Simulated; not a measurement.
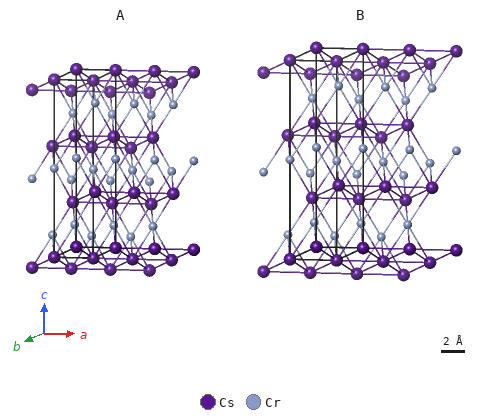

Two geometries of solid CsCr (built on the CuPt (L1_1)_166 type) (coarse preliminary run), drawn at one scale. One is the start of a relaxation, the other its converged end. Style: ball-and-stick. Shown: the conventional cell (3 times the calculation's cell), repeated 3 × 2 × 1 with one cell outlined, from a free direction. Lengths and directions refer to the drawn axes.

These are results of an electronic-structure code, DFT PBE, scalar-relativistic, plane waves, PAW, not measurements. Settings: plane-wave cutoff 420 eV; k-point mesh 6 × 6 × 6; occupations gaussian; smearing width 0.1 eV; collinear spin; cell and atoms relaxed; force threshold 0.04 eV/Å; at most 70 steps.

> Which geometry has the lower energy?

Structure B is the relaxed one. Case: CuPt (L1_1) type (R-3m, No. 166). The atoms keep their places relative to the cell (all moves are under 0.005 Å). The volume changes by +59.3 %, with a = b 3.426 → 4.085 Å (+19.2 %), c 16.369 → 18.340 Å (+12.0 %). Near-neighbour distances that change, for instance: Cs–Cs 3.426 → 4.085 Å, Cr–Cs 3.370 → 3.861 Å. Among the angles between lasting bonds that change: Cs–Cr–Cs 118.9° → 116.1°, Cs–Cr–Cs 61.1° → 63.9°. The space group stays R-3m (No. 166). The energy falls by 0.412 eV per cell of the calculation in 7 accepted moves (9 points after the start). All forces vanish by symmetry, so only the cell relaxes. Pressure: 6.22 GPa at the start and 0.07 GPa at the end. The SCF was repeated twice at an unchanged geometry on a basis and grid sized afresh for the cell, which shifted the energy by 35.0 meV per cell of the calculation at most.

Timing: the PBE cell relaxation behind this (2 atoms in its input) needed 93 s on one thread of Intel Xeon Platinum 8259CL (Skylake/Cascade Lake), with a peak memory of 0.48 GiB. The command was `dft run input.yaml --threads 1 --pin off --max-ram 2560MiB --backend cpu --events-out ev --progress --plain --runs-dir out`. The host was shared, and the program was a development build.
